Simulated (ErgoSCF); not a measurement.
# [BF2]+ (SMILES F[B+]F) at 6 levels

Wanted: a comparison of 6 runs (HF/STO-3G, HF/3-21G, HF/def2-SVP, B3LYP/6-31G*, PBE0/def2-SVP, SVWN5/pcseg-2) of [BF2]+. 

The results are computed with ErgoSCF 3.8.

## (1) The molecule

The species is [BF2]+ (3 atoms), meant as a singlet with charge +1. SMILES: `F[B+]F`. The coordinates come from a GFN2-xTB relaxation.

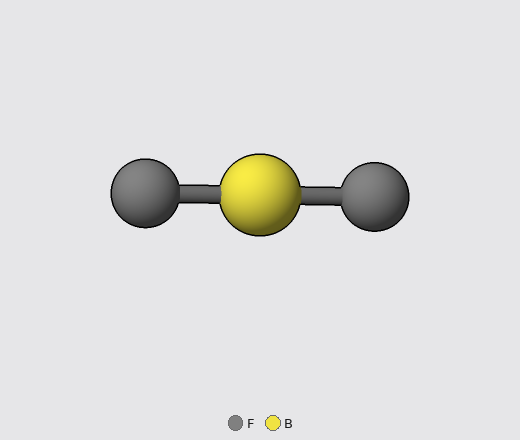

Viewed from a chosen angle; fluorine grey, boron yellow.

## (2) A single-point energy at HF/STO-3G (run 1)

File input.ego:

```
set_nthreads(1)
molecule_inline Angstrom
F      0.327370     1.133870     0.305680
B      0.000740    -0.000320     0.000370
F     -0.328120    -1.133550    -0.306050
EOF
tmpdir = "."
basis = "STO-3G"
charge = 1
scf.output_mulliken_pop = 1
scf.use_diagonalization = 1
scf.max_number_of_iterations = 120
run "HF"
```

The basis set STO-3G is read from a file made from the Basis Set Exchange's data (not shown).

Command:

```console
$ ergo < input.ego
```

Output:

```text
[...]
INSC SCF_general constructor, number of basis functions: 15
[...]
INSC Energy   1 =       -191.15654158849
[...]
INDE E_LUMO =         -0.05964528443
[...]
INSC Energy  10 =       -220.27213810714  ( diff      0.000000000000000 )
[...]
RESC CONVERGED after  10 iterations.
RESC FINAL ENERGY:       -220.27213810714
[...]
INSC SCF: dipole_moment_x [atomic units] =       0.00200380
INSC SCF: dipole_moment_y [atomic units] =      -0.00087172
INSC SCF: dipole_moment_z [atomic units] =       0.00099983
[...]
```

Run time: 0.75 s. Hardware: 1 thread of Arm Neoverse V1, shared host; peak memory 0.26 GiB.

## (3) The energy at HF/3-21G (run 2)

File input.xyz:

```xyz
3
BF2
F      0.327370     1.133870     0.305680
B      0.000740    -0.000320     0.000370
F     -0.328120    -1.133550    -0.306050
```

File run.inp:

```
set_nthreads("env")
charge = 1
scf.output_mulliken_pop = 1
tmpdir = "."
scf.max_number_of_iterations = 120
scf.use_diagonalization = 1
basis = "3-21G"
molecule "input.xyz"
run "HF"
```

The basis set 3-21G is read from a file made from the Basis Set Exchange's data (not shown).

Command:

```console
$ ergo < run.inp
```

Output:

```text
[...]
INSC SCF_general constructor, number of basis functions: 27
[...]
INSC Energy   1 =       -143.76002482044
[...]
INDE E_LUMO =         -0.16136770475
[...]
INSC Energy  11 =       -222.08243331411  ( diff     -0.000000000006878 )
[...]
RESC CONVERGED after  11 iterations.
RESC FINAL ENERGY:       -222.08243331411
[...]
INSC SCF: dipole_moment_x [atomic units] =       0.00268838
INSC SCF: dipole_moment_y [atomic units] =      -0.00116890
INSC SCF: dipole_moment_z [atomic units] =       0.00134030
[...]
```

Run time: 0.83 s. Hardware: 1 thread of Arm Neoverse V1, shared host; peak memory 0.26 GiB.

Run 3 isn't shown in full; the table further down has it.

## (4) A single-point energy at B3LYP/6-31G(d) (spherical functions) (run 4)

File ergo.in:

```
# B3LYP-G on BF2
set_nthreads("env")
molecule_inline Angstrom
F  0.327370 1.133870 0.305680
B  0.000740 -0.000320 0.000370
F  -0.328120 -1.133550 -0.306050
EOF
scf.max_number_of_iterations = 120
XC.radint = 1e-11
XC.angint = 41
charge = 1
scf.output_mulliken_pop = 1
scf.use_diagonalization = 1
basis = "6-31G*"
XC.sparse_mode = 0
tmpdir = "."
run "B3LYP-G"
```

The basis set 6-31G* is read from a file made from the Basis Set Exchange's data (not shown).

Command:

```console
$ ergo ergo.in
```

Output:

```text
[...]
INDF Weighted mixed functional:
[...]
INSC Energy   1 =       -109.92213775879
[...]
INDE E_LUMO =         -0.30880348967
[...]
INSC Energy  12 =       -224.24673838898  ( diff     -0.000000000021146 )
[...]
RESC CONVERGED after  12 iterations.
RESC FINAL ENERGY:       -224.24673838898
[...]
INSC SCF: dipole_moment_x [atomic units] =       0.00202524
INSC SCF: dipole_moment_y [atomic units] =      -0.00088696
INSC SCF: dipole_moment_z [atomic units] =       0.00100983
[...]
```

Wall time 4.8 s (1 thread of Arm Neoverse V1, shared host); peak memory 0.26 GiB.

Run 5 isn't shown in full; the table further down has it.

## (5) The energy at SVWN5/pcseg-2 (run 6)

File job.ego:

```
set_nthreads(1)
scf.use_diagonalization = 1
basis = "pcseg-2"
XC.angint = 41
XC.radint = 1e-11
spin_polarization = 0
scf.output_mulliken_pop = 1
charge = 1
tmpdir = "."
scf.max_number_of_iterations = 120
XC.sparse_mode = 0
molecule_inline
F      0.61863964     2.14270376     0.57765148
B      0.00139840    -0.00060471     0.00069920
F     -0.62005694    -2.14209905    -0.57835068
EOF
run "SVWN5"
```

The basis set pcseg-2 is read from a file made from the Basis Set Exchange's data (not shown).

Command:

```console
$ ergo job.ego
```

Output:

```text
[...]
INSC SCF_general constructor, number of basis functions: 90
[...]
INSC Energy   1 =        -59.14105888280
[...]
INDE E_LUMO =         -0.35391339003
[...]
INSC Energy  13 =       -222.81256371628  ( diff     -0.000000000000682 )
[...]
RESC CONVERGED after  13 iterations.
RESC FINAL ENERGY:       -222.81256371628
[...]
INSC SCF: dipole_moment_x [atomic units] =       0.00194665
INSC SCF: dipole_moment_y [atomic units] =      -0.00085345
INSC SCF: dipole_moment_z [atomic units] =       0.00097068
[...]
```

It took 26 s on 1 thread of Arm Neoverse V1, shared host; peak memory 0.26 GiB.

## (6) Overview of the runs

```
run                               level  integration grid  radint  energy (Eh)  wall time
  1                           HF/STO-3G                 –       –  -220.272138     0.75 s
  2                            HF/3-21G                 –       –  -222.082433     0.83 s
  3                         HF/def2-SVP                 –       –  -223.126951      3.3 s
  4  B3LYP/6-31G* (spherical functions)             Turbo   1e-11  -224.246738      4.8 s
  5                       PBE0/def2-SVP             Turbo   1e-11  -223.851410      5.4 s
  6                       SVWN5/pcseg-2             Turbo   1e-11  -222.812564       26 s
```

## (7) Summary of results

| quantity | value |
| --- | --- |
| run 6: total energy | -222.81256 Eh |

What this shows: Totals of different functionals can't be ranked against each other. In run 1 the basis is minimal, so the values are rough. All runs together took 41 s, the longest 26 s.
